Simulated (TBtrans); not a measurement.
# Nine atomic layers of GaSb(001), Sb-terminated, between W(100) leads: one junction, two ways to compute it

The conductance of nine atomic layers of GaSb(001), Sb-terminated, between W(100) leads, counted for one cell of the surface net, at zero bias, for electrons of each energy, on one geometry (PBE, SIESTA), by DZP basis; SZP basis. SZ, SZP and DZP are atomic-orbital bases of growing size. To fit on one net, parts of the stack are strained in the plane by up to 2.3 %. Spin–orbit coupling is left out. Both spins are treated alike.

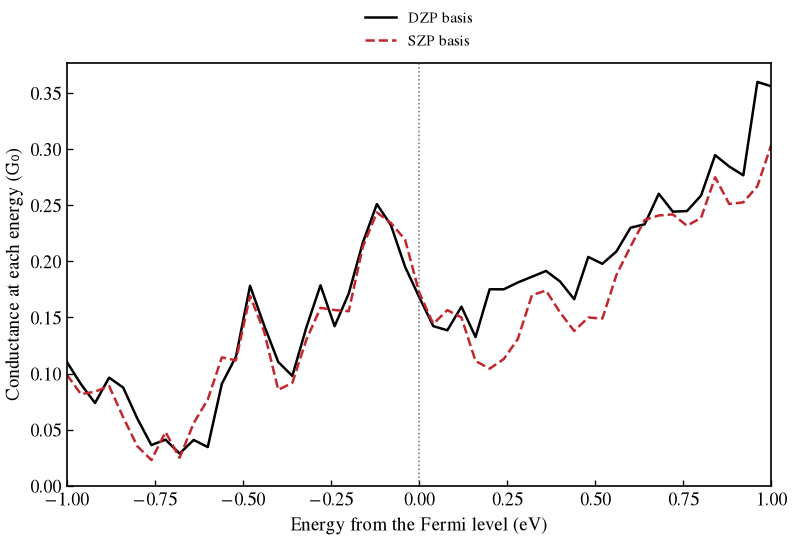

| run | conductance at the Fermi level (G₀ = 2e²/h) |
| --- | --- |
| DZP basis | 0.168 |
| SZP basis | 0.172 |

At the Fermi level the conductances lie within 3 % of each other. Over the whole window the curves differ from the first one by 0.03 (root mean square). The largest difference from the first one anywhere in the window is 0.093 G₀. Peaks and dips narrower than the step between energies can be missed or misdrawn. PBE makes the gap of a semiconductor too small, which as a rule lets too much through.

Measured cost of this study's runs, whether or not they are used above (TBtrans, transmission, PBE, Ga4Sb5W26, 35 atoms, k-mesh 6×6×2, transverse mesh 12×12), all on 4 MPI ranks of Arm Neoverse V1, shared host:

| basis | wall time |
| --- | --- |
| DZP | 7.1 min |
| SZP | 2.1 min |

Each time is that of one step. Some steps read the files of earlier runs, which need not all be listed here.
